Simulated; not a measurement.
# Geometry relaxation of PaIO

PaIO (P4/nmm, 6 atoms in the cell), computed with DFT PBE+U, scalar-relativistic, plane waves, PAW, Ueff = 7 eV on Pa f, spin-polarised.

The structure was built on a prototype by a generator; it need not be a known phase. Figures and captions count atoms from 1; the log counts them from 0 in places.

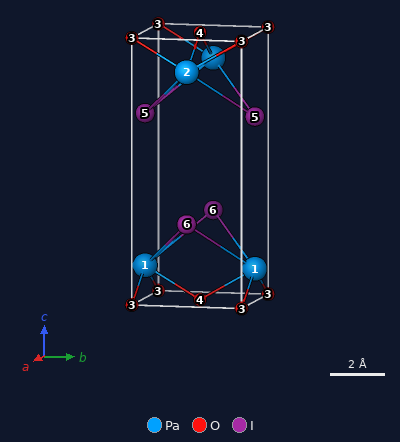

*The structure as given in the input (ball-and-stick view of the cell of the calculation, seen slightly off an axis; atoms are numbered from 1 in the order of the input).*

### The input
```yaml
crystal:
  lattice:
    - [4.2308403676, 0.0, 0.0]
    - [0.0, 4.2308403676, 0.0]
    - [0.0, 0.0, 10.0928299848]
  atoms:
    - { symbol: Pa, position: [0.5, 0.0, 0.1217792312], spin: 1.75 }
    - { symbol: Pa, position: [0.0, 0.5, 0.8782207688], spin: 1.75 }
    - { symbol: O, position: [0.0, 0.0, 0.0] }
    - { symbol: O, position: [0.5, 0.5, 0.0] }
    - { symbol: I, position: [0.5, 0.0, 0.6917569494] }
    - { symbol: I, position: [0.0, 0.5, 0.3082430506] }
basis:
  ecutwfc: 420
  ecutrho_ratio: 4
kpoints:
  mp_grid: { grid: [4, 4, 2] }
hamiltonian:
  xc: pbe
  hubbard: { sites: [{ species: Pa, l: f, u_eff: 7.0 }] }
scf:
  occupations: { method: gaussian, width: 0.05 }
  lower_state_search: "off"
output:
  forces: true
  stress: true
  eigenvalues: true
  populations: true
magnetization:
  spin_polarized: true
relax:
  f_tol: 0.01
  max_steps: 40
  cell: { stress_tol: 0.1, fix: [volume] }
checkpoint:
  read: start.run
  write: ck
  compress: false
  write_wavefunctions: false
  write_every: 100000
```

Machine: 4 threads of Arm Neoverse V1, 24 GiB of memory available, shared host.

Run as:
```bash
dft run input.yaml --threads 4 --pin off --max-ram 6144MiB --backend cpu --events-out ev --progress --plain --runs-dir out
```

### Log
```
Warning: checkpoint.read: spin seed differs: saved 95c650b48f53…, current 432f0c78cc32…; the loaded state replaces the seed-built initial guess (but the starting_ns of a DFT+U solve that opens without the state's occupation matrices), so the run may converge into the producing seed's basin, or, where the symmetry group that follows from this deck's starting moments and starting_ns does not hold the saved magnetisation, lose that magnetisation at its first build. Where atoms have moved since the state was saved, this difference can also decide whether moments are moved with them. A self-consistent run of this deck without the state starts from its starting moments and, under a DFT+U term, its starting_ns
Pa: projections on atomic orbitals take those of the free atom [Xe 4f14 5d10] 5f2 6s2 6p6 6d1 7s2, of charge +0.00 (hamiltonian.pseudopotentials.projection_atoms); the dataset's partial waves leave at most 6.5e-5 of an orbital's norm unspanned inside its sphere
O: projections on atomic orbitals take those of the free atom [He] 2s2 2p4, of charge +0.00 (hamiltonian.pseudopotentials.projection_atoms); the dataset's partial waves leave at most 1.9e-8 of an orbital's norm unspanned inside its sphere
I: projections on atomic orbitals take those of the free atom [Kr] 4d10 5s2 5p5, of charge +0.00 (hamiltonian.pseudopotentials.projection_atoms); the dataset's partial waves leave at most 9.4e-6 of an orbital's norm unspanned inside its sphere
band count auto-derived: 54 (N_el = 72.0; filled up to band 36; 46 by the electrons, moments and atoms)
Engine: dft, aarch64-unknown-linux-gnu
Pseudopotentials: kind: paw
Pseudopotential: Pa, paw, valence charge 13, recommended cutoff 420 eV (normal), Pa.paw
Pseudopotential: O, paw, valence charge 6, recommended cutoff 420 eV (normal), O.paw
Pseudopotential: I, paw, valence charge 17, recommended cutoff 420 eV (normal), I.paw
Functional definition: PBE
  parameter kappa = 0.804
  parameter beta = 0.06672455060314922
  exchange = pbe_x(kappa = kappa, mu = beta*pi^2/3)
  correlation = pbe_c(beta = beta)
Crystal: 6 atoms, lattice volume = 180.662 Å³
Basis set: ecut = 420 eV, 3469 PW (Γ), exchange–correlation on 60×60×144 points (8 copies of the dense FFT grid, shifted against one another)
Bands: 54, of which v1, the nominal top of the filled ones, is band 36 counted from 1 (35 counted from 0)
Symmetry: 16 space group operations
Space group: P4/nmm (ITA 129), of the structure as read, at distance tolerance 5.7e-5 Å
Magnetic group: BNS 129.411 (UNI 1071), of the structure as read, at distance tolerance 5.7e-5 Å
k-points: 12 of 32
Non-local potential: Pa, projectors of the file, l = 0: 3, l = 1: 2, l = 2: 2, l = 3: 3
Non-local potential: O, projectors of the file, l = 0: 2, l = 1: 2, l = 2: 1
Non-local potential: I, projectors of the file, l = 0: 2, l = 1: 2, l = 2: 2, l = 3: 2
PAW form: soft (Blöchl's): semilocal exchange-correlation on the pseudo side does not see the compensation charge
PAW one-centre angular grid: Pa, 590 points (default); XC on 64 Gauss nodes
PAW one-centre angular grid: O, 110 points (default); XC on 64 Gauss nodes
PAW one-centre angular grid: I, 590 points (default); XC on 64 Gauss nodes
Initial density: read from a saved state, or passed on in memory by an earlier SCF of this step, an earlier step, the calling program or the single point that the run made first
Stability of the state it starts from, as read at its close in the collinear treatment: not read negative (Ritz values of 1 − χ₀K, real part plus size of imaginary part, from 0.19 to 1.0, by its mixing steps under the symmetry group of the SCF that read it); its run was given moments
Starting moments: Σ|m| = 3.5 μB on 2 of 6 sites; this step starts from the density that it was given
Initial wavefunctions: pseudopotential atomic-orbital guess
Functional: x = pbe(κ = 0.804, μ = 0.2195149727645171), c = pbe(β = 0.06672455060314922)
iter 1 solved again at ethr=2.75e-7 eV; its pass at ethr=3.10e-3 eV (dr2=1.98e-4 eV) is discarded
SCF iter   1: F=—  HF=-43460.077923 eV  |F-HF|=—  |Δ(HF+E_count)|=         —  Δρ=2.65e-6 (↑2.65e-6 ↓2.48e-6)  dr2=2.20e-8  dr2_m=3.53e-10  M=4.000 μB ∫|m|=4.230 μB  β_m=0.30  ethr=2.75e-7  ⟨swp⟩=3.9  Hψ=10134  notcnv=0
eigensolver tolerance schedule: the retry pair's looser diagonalisation over-reported the residual by 9010.00 of it (diagonalisation noise at 4.00 of the residual, at the tolerance the schedule requests for it); recorded, not acted on — ethr = c·dr2/N_el stays at c = 1.0e-1
preconditioner: auto → Resta (q_TF=auto, 2.340 Å⁻¹)  ε∞=2.9  [insulator: Δε(μ)=2.436 eV  Ē_g=13.717 eV  σ=0.050 eV  W_gap=1.00  n_scr=38 (ndim 8)  ℏωp=19.1 eV  f_vac=0.143  D(μ)=0.00/eV (n_scr^D=0)  ε∞_Penn≈2.9]
spin=Collinear: Resta preconditioning applied to the charge; magnetization (m = ρ↑ − ρ↓) channel mixes plain (no charge-response kernel on spin).
SCF iter   2: F=—  HF=-43460.077922 eV  |F-HF|=—  |Δ(HF+E_count)|=   3.98e-7  Δρ=1.85e-6 (↑1.85e-6 ↓1.75e-6)  dr2=1.01e-8  dr2_m=2.13e-10  M=4.000 μB ∫|m|=4.230 μB  β_m=0.55  ethr=3.05e-11  ⟨swp⟩=11.3  Hψ=6522  notcnv=0
SCF iter   3: F=-43460.077922 eV  HF=-43460.077922 eV  |F-HF|=5.82e-11  |Δ(HF+E_count)|=   1.86e-8  Δρ=8.08e-7 (↑8.08e-7 ↓6.72e-7)  dr2=3.62e-9  dr2_m=7.70e-11  M=4.000 μB ∫|m|=4.230 μB  ethr=1.41e-11  ⟨swp⟩=1.5  Hψ=3574  notcnv=0
SCF 1 converged in 3 iterations: F = -43460.077922 eV  dr2 = 3.62e-9
  greatest PAW one-centre occupation: 0.999 electrons in one spin orbital (limit 2), on the I atom at site 5 (counted from 0), in its partial waves of l = 2
relax step   1: F+E_penalty+E_count = -43460.07792230 eV  Δ(F+E_penalty+E_count) = +0.000e0 eV  max|allowed force component| = 1.159e-3 eV/Å  Δτ_max = 0.0000 Å  P = -0.011 GPa  Ω = 180.662 Å³  fix = [volume]  reactions: volume -0.011 GPa  (3 SCF iters, dr2 threshold 1.00e-7 eV, accepted)
Initial density: handed on by an earlier stage of this run
Initial wavefunctions: pseudopotential atomic-orbital guess (no wavefunctions were taken with the density)
iter 1 solved again at ethr=2.73e-7 eV; its pass at ethr=3.10e-3 eV (dr2=1.97e-4 eV) is discarded
SCF iter   1: F=—  HF=-43460.077923 eV  |F-HF|=—  |Δ(HF+E_count)|=         —  Δρ=1.03e-6 (↑1.03e-6 ↓9.13e-7)  dr2=5.65e-9  dr2_m=1.15e-10  M=4.000 μB ∫|m|=4.230 μB  β_m=0.30  ethr=2.73e-7  ⟨swp⟩=3.9  Hψ=10134  notcnv=0
eigensolver tolerance schedule: the retry pair's looser diagonalisation over-reported the residual by 34780.48 of it (diagonalisation noise at an unbounded share of the residual, at the tolerance the schedule requests for it); recorded, not acted on — ethr = c·dr2/N_el stays at c = 1.0e-1
spin=Collinear: Resta preconditioning applied to the charge; magnetization (m = ρ↑ − ρ↓) channel mixes plain (no charge-response kernel on spin).
SCF iter   2: F=—  HF=-43460.077922 eV  |F-HF|=—  |Δ(HF+E_count)|=   1.06e-6  Δρ=4.85e-7 (↑4.85e-7 ↓3.44e-7)  dr2=7.73e-10  dr2_m=6.01e-11  M=4.000 μB ∫|m|=4.230 μB  β_m=0.35  ethr=7.85e-12  ⟨swp⟩=3.8  Hψ=3266  notcnv=0
SCF iter   3: F=—  HF=-43460.077922 eV  |F-HF|=—  |Δ(HF+E_count)|=  9.68e-10  Δρ=3.98e-7 (↑3.98e-7 ↓2.38e-7)  dr2=4.77e-10  dr2_m=5.24e-11  M=4.000 μB ∫|m|=4.230 μB  β_m=0.67  ethr=1.00e-12  ⟨swp⟩=9.6  Hψ=5504  notcnv=0
SCF iter   4: F=—  HF=-43460.077922 eV  |F-HF|=—  |Δ(HF+E_count)|=   3.03e-9  Δρ=2.76e-7 (↑2.76e-7 ↓1.96e-7)  dr2=2.21e-10  dr2_m=2.04e-11  M=4.000 μB ∫|m|=4.230 μB  β_m=0.84  ethr=1.00e-12  ⟨swp⟩=3.0  Hψ=4623  notcnv=0
SCF iter   5: F=-43460.077922 eV  HF=-43460.077922 eV  |F-HF|=8.00e-11  |Δ(HF+E_count)|=  5.46e-10  Δρ=1.97e-7 (↑1.97e-7 ↓1.16e-7)  dr2=1.07e-10  dr2_m=1.33e-11  M=4.000 μB ∫|m|=4.230 μB  ethr=1.00e-12  ⟨swp⟩=4.4  Hψ=3486  notcnv=0
SCF 2 converged in 5 iterations: F = -43460.077922 eV  dr2 = 1.07e-10
relax step   2: F+E_penalty+E_count = -43460.07792231 eV  Δ(F+E_penalty+E_count) = -5.195e-9 eV  max|allowed force component| = 1.169e-3 eV/Å  Δτ_max = 0.0000 Å  P = -0.010 GPa  Ω = 180.662 Å³  fix = [volume]  reactions: volume -0.010 GPa  stress off target by 7.48e-2 GPa on what of the cell is left free  SCF on the basis re-selected at this cell (its energy is not comparable with the rows above)  (5 SCF iters)
basis re-selected at this cell: Δ(F+E_penalty+E_count) = -5.195e-9 eV, ΔP = +0.000 GPa vs the last step (what re-selecting the basis moved, of the pressure what is left beyond the Pulay correction that the steps carried, after the strain that the cell walked since its last selection, with what the two solves' SCF thresholds leave and, on support functions, any second-order correction that the steps lacked; it is no measure of the basis error at this ecutwfc). This SCF's stress stands 7.48e-2 GPa from its target on what of the cell is left free (relax.cell.stress_tol is 1.00e-1 GPa) and its largest allowed force component is 1.17e-3 eV/Å (relax.f_tol is 1.00e-2 eV/Å): within both
SCF converged after 5 iterations
Magnetization: 4.0000 μB (38.0000 up, 34.0000 down)
Absolute magnetization: 4.2163 μB (∫|ρ↑−ρ↓|, with the PAW one-centre terms)
Spin contamination: 0.0066 ħ² per cell (⟨S²⟩ above its minimum at these occupations)
Per-site moments (μB) at R_I (Å): [(1.5871650944598186, 1.0092082207751205), (1.5871650944598172, 1.0092082207751196), (-0.0235505430805496, 1.0092082207751196), (-0.0235505430805495, 1.0092082207751196), (-0.012892593054318984, 1.457925330685995), (-0.012892593054319224, 1.4579253306859947)]
Free energy (F): -43460.077922 eV
Harris-Foulkes:  -43460.077922 eV  (|F-HF|=8.00e-11)
Internal energy: -43460.077922 eV  (E = F + TS)
E sigma→0 (E₀):  -43460.077922 eV
Fermi energy:    9.240515 eV
--- Per-component energies (eV) ---
  E_band       = -862.013336
  E_kinetic    = 1216.910159
  E_local      = -7264.513337  (includes V_loc(G=0)·N_el)
  E_nonlocal   = 347.522121
  E_hartree    = 3390.785996
  E_xc         = -858.218557
  E_vxc        = -782.066594  (∫ρ·V_xc dr)
  E_hubbard    = 1.477621  (on-site DFT+U / exact-exchange correction)
  E_vhub       = -12.193590  (the Hubbard potential's part of the band-sum identity)
  E_paw        = -34902.779236  (= ΣΔE_a)
  E_vpaw       = -1149.248705  (= ΣTr[D̂ρ^β])
  E_aug_tail   = 0.004820  (compensation charges beyond the density's cutoff)
  E_ewald      = -5391.267507
  E_smearing   = -0.000000  (= −TS)
  E_closure    = 0.000000  (closes the sum)
  Σ components = -43460.077922   (vs F -43460.077922, Δ=0.00e0)
--- Forces (eV/Å), atoms counted from 1 ---
  atom   1  Pa    -0.00000000     0.00000000    -0.00010391
  atom   2  Pa     0.00000000     0.00000000     0.00010391
  atom   3  O     -0.00000000     0.00000000    -0.00000000
  atom   4  O      0.00000000     0.00000000     0.00000000
  atom   5  I     -0.00000000     0.00000000    -0.00116857
  atom   6  I      0.00000000     0.00000000     0.00116857
  max |Σ_I F_I| component: 5.53e-17 eV/Å
--- Stress (GPa, compression-positive) ---
       -0.047895       0.000000      -0.000000
        0.000000      -0.047895      -0.000000
       -0.000000      -0.000000       0.064316
  P = ⅓ Tr σ = -0.0105 GPa (-0.105 kbar)
--- Band table (eV; the first three rows and the last of 24) ---
  k-point 0 ↑: bands = ["-36.5289", "-36.5289", "-36.5269", "-36.5269", "-36.5133", "-36.5133", "-36.5133", "-36.5133", "-36.5072", "-36.5072", "-32.0535", "-31.9915", "-11.2653", "-9.5045", "-9.1834", "-9.1834", "-8.8443", "-8.8173", "-8.8173", "-7.3763", "-4.2744", "-4.2578", "3.1995", "3.9101", "3.9723", "3.9723", "4.5917", "4.5917", "5.0629", "6.3952", "6.3952", "6.5103", "6.5103", "6.5165", "7.4722", "7.4722", "8.0219", "8.0219", "10.4581", "10.5374", "10.6578", "11.2502", "11.9576", "12.0010", "12.7289", "13.5582", "14.3595", "14.4682", "14.4682", "14.4896", "14.6487", "14.6487", "14.8883", "14.8883"]
  k-point 1 ↑: bands = ["-36.5290", "-36.5289", "-36.5269", "-36.5269", "-36.5133", "-36.5133", "-36.5133", "-36.5133", "-36.5072", "-36.5072", "-32.0535", "-31.9916", "-11.2653", "-9.5046", "-9.1834", "-9.1834", "-8.8448", "-8.8173", "-8.8173", "-7.3753", "-4.3256", "-4.2064", "3.1259", "3.9095", "3.9734", "3.9734", "4.5896", "4.5896", "5.5827", "5.9478", "6.4139", "6.4139", "6.4926", "6.4926", "7.4718", "7.4718", "8.0205", "8.0205", "10.6026", "10.6824", "10.8605", "11.2506", "11.8985", "12.3437", "12.4287", "12.7273", "14.0862", "14.4910", "14.5367", "14.5367", "14.5599", "14.5599", "14.9328", "14.9328"]
  k-point 2 ↑: bands = ["-36.5291", "-36.5290", "-36.5268", "-36.5268", "-36.5134", "-36.5134", "-36.5133", "-36.5133", "-36.5072", "-36.5072", "-32.0399", "-31.9942", "-11.3453", "-10.5955", "-9.1156", "-8.9451", "-8.8539", "-8.8256", "-8.1222", "-7.1823", "-4.2171", "-4.1653", "3.5817", "3.8913", "4.0313", "4.1466", "4.4000", "4.6155", "5.4293", "5.4471", "5.8298", "6.2819", "6.3603", "6.5475", "7.4047", "7.5160", "7.6088", "7.8557", "11.1758", "11.4401", "11.6266", "11.6680", "12.0624", "12.3766", "12.5752", "12.9160", "13.4118", "13.8808", "14.0576", "14.1410", "14.4974", "14.5343", "14.6821", "14.7296"]
  k-point 11 ↓: bands = ["-36.5325", "-36.5325", "-36.5295", "-36.5295", "-36.5163", "-36.5163", "-36.5163", "-36.5163", "-36.5096", "-36.5096", "-30.9831", "-30.9831", "-11.3365", "-11.3365", "-8.2894", "-8.2894", "-8.1203", "-8.1203", "-6.2575", "-6.2575", "-4.0006", "-4.0006", "3.6793", "3.6793", "4.8543", "4.8543", "5.0242", "5.0242", "5.0646", "5.0646", "5.5104", "5.5104", "6.0852", "6.0852", "11.4698", "11.4698", "12.3513", "12.3513", "12.6531", "12.6531", "12.7529", "12.7529", "14.8002", "14.8002", "14.9329", "14.9329", "15.1447", "15.1447", "15.4648", "15.4648", "15.5601", "15.5601", "15.6962", "15.6962"]
Occupation matrices written to [file]
--- Relaxed structure (1 steps of the walk, 1 accepted, 1 SCFs on fresh bases) ---
  F+E_penalty+E_count = -43460.07792231 eV   max|allowed force component| = 1.169e-3 eV/Å   (the final SCF, on the basis selected at the relaxed cell)
  cell:  # Å, volume = 180.6618 Å³
    - [4.2308403676, 0.0, 0.0]
    - [0.0, 4.2308403676, 0.0]
    - [0.0, 0.0, 10.0928299848]
  atoms:
    - { symbol: Pa, position: [0.5, 0.0, 0.12177923120000002] }
    - { symbol: Pa, position: [0.0, 0.5, 0.8782207688000002] }
    - { symbol: O, position: [0.0, 0.0, 0.0] }
    - { symbol: O, position: [0.5, 0.5, 0.0] }
    - { symbol: I, position: [0.5, 0.0, 0.6917569494000001] }
    - { symbol: I, position: [0.0, 0.5, 0.30824305060000007] }
--- Löwdin populations: 6 sites ---
  site symbol       q [e]    m [muB]
     0     Pa     12.2382     2.0563
     1     Pa     12.2382     2.0563
     2      O      6.5352    -0.0385
     3      O      6.5352    -0.0385
     4      I     17.1571    -0.0251
     5      I     17.1571    -0.0251
  spilling = 0.001932 (of n_electrons = 72.000000)
```

### File populations.tsv
```
# site	symbol	l	j	q_up	q_dn
# orbitals = lowdin
# n_electrons = 72.000000
# spilling = 0.001932
# projection_atom_Pa: [Xe 4f14 5d10] 5f2 6s2 6p6 6d1 7s2
# projection_atom_O: [He] 2s2 2p4
# projection_atom_I: [Kr] 4d10 5s2 5p5
0	Pa	0_6S	-	0.973686	0.974190
0	Pa	0_7S	-	0.214620	0.203854
0	Pa	1_6P	-	2.977049	2.976691
0	Pa	2_6D	-	0.922523	0.841289
0	Pa	3_5F	-	2.059356	0.094925
1	Pa	0_6S	-	0.973686	0.974190
1	Pa	0_7S	-	0.214620	0.203854
1	Pa	1_6P	-	2.977049	2.976691
1	Pa	2_6D	-	0.922523	0.841289
1	Pa	3_5F	-	2.059356	0.094925
2	O	0_2S	-	0.835768	0.838399
2	O	1_2P	-	2.412602	2.448443
3	O	0_2S	-	0.835768	0.838399
3	O	1_2P	-	2.412602	2.448443
4	I	0_5S	-	0.940901	0.940617
4	I	1_5P	-	2.625645	2.651046
4	I	2_4D	-	4.999449	4.999410
5	I	0_5S	-	0.940901	0.940617
5	I	1_5P	-	2.625645	2.651046
5	I	2_4D	-	4.999449	4.999410
```

### Trajectory as extended XYZ (Å, eV, eV/Å), 2 frames, from step=1 to step=2
```
6
Lattice="4.2308 0.0000 0.0000 0.0000 4.2308 0.0000 0.0000 0.0000 10.0928" Properties=species:S:1:pos:R:3:forces:R:3 step=1 energy=-43460.07792 pressure_GPa=-0.01
Pa    2.1154    0.0000    1.2291    0.0000   0.0000  -0.0001
Pa    0.0000    2.1154    8.8637    0.0000   0.0000   0.0001
O     0.0000    0.0000    0.0000    0.0000   0.0000   0.0000
O     2.1154    2.1154    0.0000    0.0000   0.0000   0.0000
I     2.1154    0.0000    6.9818    0.0000   0.0000  -0.0012
I     0.0000    2.1154    3.1110    0.0000   0.0000   0.0012
6
Lattice="4.2308 0.0000 0.0000 0.0000 4.2308 0.0000 0.0000 0.0000 10.0928" Properties=species:S:1:pos:R:3:forces:R:3 step=2 energy=-43460.07792 pressure_GPa=-0.01
Pa    2.1154    0.0000    1.2291    0.0000   0.0000  -0.0001
Pa    0.0000    2.1154    8.8637    0.0000   0.0000   0.0001
O     0.0000    0.0000    0.0000    0.0000   0.0000   0.0000
O     2.1154    2.1154    0.0000    0.0000   0.0000   0.0000
I     2.1154    0.0000    6.9818    0.0000   0.0000  -0.0012
I     0.0000    2.1154    3.1110    0.0000   0.0000   0.0012
```

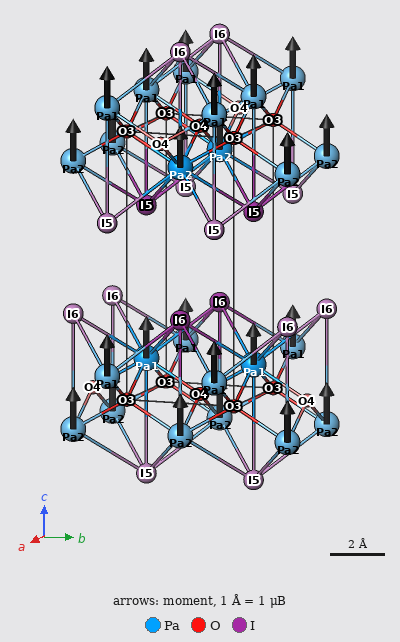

*Magnetic moments of the sites as black arrows (ball-and-stick view of the cell of the calculation, seen slightly off an axis; neighbours outside the cell are drawn fainter; atoms are numbered from 1 in the order of the input); small moments hardly show. The run is collinear, so the axis drawn is arbitrary.*

Site moments: Pa1, Pa2 (1.59 μB). They are counted near the atoms and needn't add up to the moment of the cell.

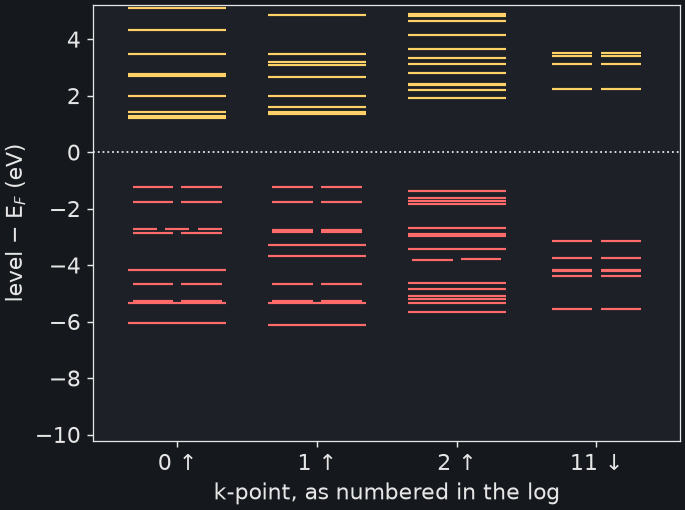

*Kohn–Sham levels near the Fermi level (dotted) at the few k-points that the log prints; levels within 0.02 eV of each other stand side by side.*

Among these points the highest filled and lowest empty levels are 2.44 eV apart, which is the gap on the mesh.

### Key numbers

- outcome: converged
- space group (tolerance 0.01 Å): P4/nmm (129)
- electrons treated: 72
- free energy: −43460.0779 eV
- Fermi energy: 9.241 eV
- gap on the k-point mesh: 2.44 eV
- net moment of the cell: 4.00 μB
- integrated absolute moment: 4.22 μB
- pressure: −0.01 GPa
- final volume: 180.66 Å³
- largest force (length of the vector) at the end: 0.001 eV/Å
- final cell: a = 4.231 Å, b = 4.231 Å, c = 10.093 Å, α = 90.00°, β = 90.00°, γ = 90.00°
- wall time: 12 s (CPU time 43 s)
- peak memory: 0.77 GiB

### Remarks

Spin–orbit coupling is left out, which matters for Pa.
